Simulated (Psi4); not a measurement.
## Frequency calculation of BF (part 2 of 4)

The same run, continued: BF (13768-60-0); BLYP/6-31G, RKS, dispersion D4 (Psi4 1.11). The geometry was optimised with BLYP/6-31G.

Geometry of the input (Å):
```
B  0.0000  0.0000  -0.0573
F  0.0000  0.0000  1.2776
```

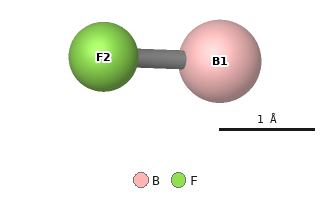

Figure 1. The input geometry (ball-and-stick view, seen at a tilt; atoms are numbered from 1 in the order of the input).

Output, continued
```
    Radial Scheme          =       TREUTLER
    Pruning Scheme         =           NONE
    Nuclear Scheme         =       TREUTLER

    Blocking Scheme        =         OCTREE
    BS radius alpha        =              1
    Pruning alpha          =              1
    Radial Points          =             75
    Spherical Points       =            302
    Total Points           =          42974
    Total Blocks           =            372
    Max Points             =            254
    Max Functions          =             18
    Weights Tolerance      =       1.00E-15

  -Total Gradient:
     Atom            X                  Y                   Z
    ------   -----------------  -----------------  -----------------
       1        0.000000062898     0.000000000000     0.000083777974
       2       -0.000000094677    -0.000000000000    -0.000126106401

	total time  =          0 seconds =       0.00 minutes

    Psi4 run time: 0:00:00.44

    -----------------------------------------------------------------------
                               Psi4 1.11 release

    h
    h
    h

    -----------------------------------------------------------------------

    Memory:     1.5 GiB
    Threads:    1
                ecpint, einsums, f̶o̶r̶t̶e̶, gauxc, gcp, g̶d̶m̶a̶, geometric, g̶p̶u̶_̶d̶f̶c̶c̶,
                i̶n̶t̶e̶g̶r̶a̶t̶o̶r̶x̶x̶, i̶p̶i̶, libefp, m̶d̶i̶, m̶p̶2̶d̶, m̶r̶c̶c̶, ooo,
                o̶p̶e̶n̶f̶e̶r̶m̶i̶o̶n̶p̶s̶i̶4̶, pcmsolver, p̶s̶i̶4̶f̶o̶c̶k̶c̶i̶, p̶s̶i̶x̶a̶s̶,
                p̶y̶e̶i̶n̶s̶u̶m̶s̶, r̶e̶s̶p̶, s̶i̶m̶i̶n̶t̶, s̶n̶s̶m̶p̶2̶,
                v̶2̶r̶d̶m̶_̶c̶a̶s̶s̶c̶f̶

gradient() will perform analytic gradient computation.

  ==> Geometry <==

    Molecular point group: c1
    Full point group: C_inf_v

    Geometry (in Bohr), charge = 0, multiplicity = 1:

       Center              X                  Y                   Z               Mass
    ------------   -----------------  -----------------  -----------------  -----------------
         B            0.001199035879     0.000000000000    -1.597077572582    11.009305360000
         F           -0.000694824298     0.000000000000     0.925483817222    18.998403162730

  Running in c1 symmetry.

  Rotational constants: A = ************  B =      1.35727  C =      1.35727 [cm^-1]
  Rotational constants: A = ************  B =  40689.93688  C =  40689.93688 [MHz]
  Nuclear repulsion =   17.839005821501573

  Charge       = 0
  Multiplicity = 1
  Electrons    = 14
  Nalpha       = 7
  Nbeta        = 7

  ==> Iterations <==

                           Total Energy        Delta E     RMS |[F,P]|

   @DF-RKS iter SAD:  -124.25597268094272   -1.24256e+02   0.00000e+00
   @DF-RKS iter   1:  -124.58335504646543   -3.27382e-01   1.49519e-02 ADIIS/DIIS
   @DF-RKS iter   2:  -124.51195589902738    7.13991e-02   3.07447e-02 ADIIS/DIIS
   @DF-RKS iter   3:  -124.60669403088387   -9.47381e-02   3.26343e-03 ADIIS/DIIS
   @DF-RKS iter   4:  -124.60929473848786   -2.60071e-03   7.22587e-04 ADIIS/DIIS
   @DF-RKS iter   5:  -124.60936440101322   -6.96625e-05   4.73411e-05 DIIS
   @DF-RKS iter   6:  -124.60936470754550   -3.06532e-07   8.16943e-07 DIIS
   @DF-RKS iter   7:  -124.60936470773301   -1.87512e-10   2.27528e-07 DIIS
   @DF-RKS iter   8:  -124.60936470773981   -6.80700e-12   3.88934e-09 DIIS
  Energy and wave function converged.

  ==> Post-Iterations <==

   Electrons on quadrature grid:
      Ntotal   =   14.0000033523 ; deviation = 3.352e-06

    Final Occupation by Irrep:
              A
    DOCC [     7 ]
    NA   [     7 ]
    NB   [     7 ]

  @DF-RKS Final Energy:  -124.60936470773981

   => Energetics <=

    Nuclear Repulsion Energy =             17.8390058215015728
    One-Electron Energy =                -206.9650257914393876
    Two-Electron Energy =                  78.9304961643744889
    DFT Exchange-Correlation Energy =     -14.4129382963423733
    Empirical Dispersion Energy =          -0.0009026058340958
    VV10 Nonlocal Energy =                  0.0000000000000000
    Total Energy =                       -124.6093647077398145

Computation Completed

Properties will be evaluated at   0.000000,   0.000000,   0.000000 [a0]

Properties computed using the SCF density matrix

 Multipole Moments:

 ------------------------------------------------------------------------------------
     Multipole            Electronic (a.u.)      Nuclear  (a.u.)        Total (a.u.)
 ------------------------------------------------------------------------------------

 L = 1.  Multiply by 2.5417464519 to convert [e a0] to [Debye]
 Dipole X            :          0.0000833           -0.0002582           -0.0001749
 Dipole Y            :          0.0000000            0.0000000            0.0000000
 Dipole Z            :         -0.1110047            0.3439665            0.2329618
 Magnitude           :                                                    0.2329619

 ------------------------------------------------------------------------------------

	total time  =          0 seconds =       0.00 minutes

         ------------------------------------------------------------
                                   SCF GRAD
         ------------------------------------------------------------

  ==> Geometry <==

    Molecular point group: c1
    Full point group: C_inf_v

    Geometry (in Bohr), charge = 0, multiplicity = 1:

       Center              X                  Y                   Z               Mass
    ------------   -----------------  -----------------  -----------------  -----------------
         B            0.001199035879     0.000000000000    -1.597077572582    11.009305360000
         F           -0.000694824298     0.000000000000     0.925483817222    18.998403162730

  Nuclear repulsion =   17.839005821501573

   => Molecular Quadrature <=

    Radial Scheme          =       TREUTLER
    Pruning Scheme         =           NONE
    Nuclear Scheme         =       TREUTLER

    Blocking Scheme        =         OCTREE
    BS radius alpha        =              1
    Pruning alpha          =              1
    Radial Points          =             75
    Spherical Points       =            302
    Total Points           =          42974
    Total Blocks           =            372
    Max Points             =            254
    Max Functions          =             18
    Weights Tolerance      =       1.00E-15

  -Total Gradient:
     Atom            X                  Y                   Z
    ------   -----------------  -----------------  -----------------
       1       -0.000000062899     0.000000000000     0.000083780022
       2        0.000000094678    -0.000000000000    -0.000126108449

	total time  =          1 seconds =       0.02 minutes

    Psi4 run time: 0:00:00.42

    -----------------------------------------------------------------------
                               Psi4 1.11 release

    h
    h
    h

    -----------------------------------------------------------------------

    Memory:     1.5 GiB
    Threads:    1
                ecpint, einsums, f̶o̶r̶t̶e̶, gauxc, gcp, g̶d̶m̶a̶, geometric, g̶p̶u̶_̶d̶f̶c̶c̶,
                i̶n̶t̶e̶g̶r̶a̶t̶o̶r̶x̶x̶, i̶p̶i̶, libefp, m̶d̶i̶, m̶p̶2̶d̶, m̶r̶c̶c̶, ooo,
                o̶p̶e̶n̶f̶e̶r̶m̶i̶o̶n̶p̶s̶i̶4̶, pcmsolver, p̶s̶i̶4̶f̶o̶c̶k̶c̶i̶, p̶s̶i̶x̶a̶s̶,
                p̶y̶e̶i̶n̶s̶u̶m̶s̶, r̶e̶s̶p̶, s̶i̶m̶i̶n̶t̶, s̶n̶s̶m̶p̶2̶,
                v̶2̶r̶d̶m̶_̶c̶a̶s̶s̶c̶f̶

gradient() will perform analytic gradient computation.

  ==> Geometry <==

    Molecular point group: c1
    Full point group: C_inf_v

    Geometry (in Bohr), charge = 0, multiplicity = 1:

       Center              X                  Y                   Z               Mass
    ------------   -----------------  -----------------  -----------------  -----------------
         B            0.000000000000    -0.001199035879    -1.597077572582    11.009305360000
         F            0.000000000000     0.000694824298     0.925483817222    18.998403162730

  Running in c1 symmetry.

  Rotational constants: A = ************  B =      1.35727  C =      1.35727 [cm^-1]
  Rotational constants: A = ************  B =  40689.93688  C =  40689.93688 [MHz]
  Nuclear repulsion =   17.839005821501573

  Charge       = 0
  Multiplicity = 1
  Electrons    = 14
  Nalpha       = 7
  Nbeta        = 7

   => Molecular Quadrature <=

    Radial Scheme          =       TREUTLER
    Pruning Scheme         =           NONE
    Nuclear Scheme         =       TREUTLER

    Blocking Scheme        =         OCTREE
    BS radius alpha        =              1
    Pruning alpha          =              1
    Radial Points          =             75
    Spherical Points       =            302
    Total Points           =          42972
    Total Blocks           =            381
    Max Points             =            255
    Max Functions          =             18
    Weights Tolerance      =       1.00E-15

  ==> Iterations <==

                           Total Energy        Delta E     RMS |[F,P]|

   @DF-RKS iter SAD:  -124.25597268091992   -1.24256e+02   0.00000e+00
   @DF-RKS iter   1:  -124.58335504644329   -3.27382e-01   1.49519e-02 ADIIS/DIIS
   @DF-RKS iter   2:  -124.51195589900679    7.13991e-02   3.07447e-02 ADIIS/DIIS
   @DF-RKS iter   3:  -124.60669403086143   -9.47381e-02   3.26343e-03 ADIIS/DIIS
   @DF-RKS iter   4:  -124.60929473846524   -2.60071e-03   7.22587e-04 ADIIS/DIIS
   @DF-RKS iter   5:  -124.60936440099081   -6.96625e-05   4.73411e-05 DIIS
   @DF-RKS iter   6:  -124.60936470752293   -3.06532e-07   8.16943e-07 DIIS
   @DF-RKS iter   7:  -124.60936470771027   -1.87342e-10   2.27528e-07 DIIS
   @DF-RKS iter   8:  -124.60936470771722   -6.94911e-12   3.88934e-09 DIIS
  Energy and wave function converged.

  ==> Post-Iterations <==

   Electrons on quadrature grid:
      Ntotal   =   14.0000033523 ; deviation = 3.352e-06

    Final Occupation by Irrep:
              A
    DOCC [     7 ]
    NA   [     7 ]
    NB   [     7 ]

  @DF-RKS Final Energy:  -124.60936470771722

   => Energetics <=

    Nuclear Repulsion Energy =             17.8390058215015728
    One-Electron Energy =                -206.9650257914294116
    Two-Electron Energy =                  78.9304961643852039
    DFT Exchange-Correlation Energy =     -14.4129382963404957
    Empirical Dispersion Energy =          -0.0009026058340958
    VV10 Nonlocal Energy =                  0.0000000000000000
    Total Energy =                       -124.6093647077172193

Computation Completed

Properties will be evaluated at   0.000000,   0.000000,   0.000000 [a0]

Properties computed using the SCF density matrix

 Multipole Moments:

 ------------------------------------------------------------------------------------
     Multipole            Electronic (a.u.)      Nuclear  (a.u.)        Total (a.u.)
 ------------------------------------------------------------------------------------

 L = 1.  Multiply by 2.5417464519 to convert [e a0] to [Debye]
 Dipole X            :         -0.0000000            0.0000000           -0.0000000
 Dipole Y            :         -0.0000833            0.0002582            0.0001749
 Dipole Z            :         -0.1110047            0.3439665            0.2329618
 Magnitude           :                                                    0.2329619

 ------------------------------------------------------------------------------------

	total time  =          0 seconds =       0.00 minutes

         ------------------------------------------------------------
                                   SCF GRAD
         ------------------------------------------------------------

  ==> Geometry <==

    Molecular point group: c1
    Full point group: C_inf_v

    Geometry (in Bohr), charge = 0, multiplicity = 1:

       Center              X                  Y                   Z               Mass
    ------------   -----------------  -----------------  -----------------  -----------------
         B            0.000000000000    -0.001199035879    -1.597077572582    11.009305360000
         F            0.000000000000     0.000694824298     0.925483817222    18.998403162730

  Nuclear repulsion =   17.839005821501573

   => Molecular Quadrature <=

    Radial Scheme          =       TREUTLER
    Pruning Scheme         =           NONE
    Nuclear Scheme         =       TREUTLER

    Blocking Scheme        =         OCTREE
    BS radius alpha        =              1
    Pruning alpha          =              1
    Radial Points          =             75
    Spherical Points       =            302
    Total Points           =          42972
    Total Blocks           =            381
    Max Points             =            255
    Max Functions          =             18
    Weights Tolerance      =       1.00E-15

  -Total Gradient:
     Atom            X                  Y                   Z
    ------   -----------------  -----------------  -----------------
       1        0.000000000000     0.000000062898     0.000083778269
       2       -0.000000000000    -0.000000094677    -0.000126106697

	total time  =          0 seconds =       0.00 minutes

    Psi4 run time: 0:00:00.42

    -----------------------------------------------------------------------
                               Psi4 1.11 release

    h
    h
    h

    -----------------------------------------------------------------------

    Memory:     1.5 GiB
    Threads:    1
                ecpint, einsums, f̶o̶r̶t̶e̶, gauxc, gcp, g̶d̶m̶a̶, geometric, g̶p̶u̶_̶d̶f̶c̶c̶,
                i̶n̶t̶e̶g̶r̶a̶t̶o̶r̶x̶x̶, i̶p̶i̶, libefp, m̶d̶i̶, m̶p̶2̶d̶, m̶r̶c̶c̶, ooo,
                o̶p̶e̶n̶f̶e̶r̶m̶i̶o̶n̶p̶s̶i̶4̶, pcmsolver, p̶s̶i̶4̶f̶o̶c̶k̶c̶i̶, p̶s̶i̶x̶a̶s̶,
                p̶y̶e̶i̶n̶s̶u̶m̶s̶, r̶e̶s̶p̶, s̶i̶m̶i̶n̶t̶, s̶n̶s̶m̶p̶2̶,
                v̶2̶r̶d̶m̶_̶c̶a̶s̶s̶c̶f̶

gradient() will perform analytic gradient computation.

  ==> Geometry <==

    Molecular point group: c1
    Full point group: C_inf_v

    Geometry (in Bohr), charge = 0, multiplicity = 1:

       Center              X                  Y                   Z               Mass
    ------------   -----------------  -----------------  -----------------  -----------------
         B            0.000000000000     0.001199035879    -1.597077572582    11.009305360000
         F            0.000000000000    -0.000694824298     0.925483817222    18.998403162730

  Running in c1 symmetry.

  Rotational constants: A = ************  B =      1.35727  C =      1.35727 [cm^-1]
  Rotational constants: A = ************  B =  40689.93688  C =  40689.93688 [MHz]
  Nuclear repulsion =   17.839005821501573

  Charge       = 0
  Multiplicity = 1
  Electrons    = 14
  Nalpha       = 7
  Nbeta        = 7

  ==> Iterations <==

                           Total Energy        Delta E     RMS |[F,P]|

   @DF-RKS iter SAD:  -124.25597268091435   -1.24256e+02   0.00000e+00
   @DF-RKS iter   1:  -124.58335504643753   -3.27382e-01   1.49519e-02 ADIIS/DIIS
   @DF-RKS iter   2:  -124.51195589900243    7.13991e-02   3.07447e-02 ADIIS/DIIS
   @DF-RKS iter   3:  -124.60669403085538   -9.47381e-02   3.26343e-03 ADIIS/DIIS
   @DF-RKS iter   4:  -124.60929473845938   -2.60071e-03   7.22587e-04 ADIIS/DIIS
   @DF-RKS iter   5:  -124.60936440098480   -6.96625e-05   4.73411e-05 DIIS
   @DF-RKS iter   6:  -124.60936470751709   -3.06532e-07   8.16943e-07 DIIS
   @DF-RKS iter   7:  -124.60936470770439   -1.87299e-10   2.27528e-07 DIIS
   @DF-RKS iter   8:  -124.60936470771126   -6.87805e-12   3.88934e-09 DIIS
  Energy and wave function converged.

  ==> Post-Iterations <==

   Electrons on quadrature grid:
      Ntotal   =   14.0000033523 ; deviation = 3.352e-06

    Final Occupation by Irrep:
              A
    DOCC [     7 ]
    NA   [     7 ]
    NB   [     7 ]

  @DF-RKS Final Energy:  -124.60936470771126

   => Energetics <=

    Nuclear Repulsion Energy =             17.8390058215015728
    One-Electron Energy =                -206.9650257914312874
    Two-Electron Energy =                  78.9304961643936167
    DFT Exchange-Correlation Energy =     -14.4129382963410784
    Empirical Dispersion Energy =          -0.0009026058340958
    VV10 Nonlocal Energy =                  0.0000000000000000
    Total Energy =                       -124.6093647077112649

Computation Completed

Properties will be evaluated at   0.000000,   0.000000,   0.000000 [a0]

Properties computed using the SCF density matrix

 Multipole Moments:

 ------------------------------------------------------------------------------------
     Multipole            Electronic (a.u.)      Nuclear  (a.u.)        Total (a.u.)
 ------------------------------------------------------------------------------------

 L = 1.  Multiply by 2.5417464519 to convert [e a0] to [Debye]
 Dipole X            :          0.0000000            0.0000000            0.0000000
 Dipole Y            :          0.0000833           -0.0002582           -0.0001749
 Dipole Z            :         -0.1110047            0.3439665            0.2329618
 Magnitude           :                                                    0.2329619
```

Cost: the Psi4 run behind this (2 atoms in its input) took 6.3 s (wall time) on one thread of Intel Xeon 6975P-C (Granite Rapids). Launch command: `psi4 -i calc.in -o calc.out -n 1`. The host was shared, so the time is rough.
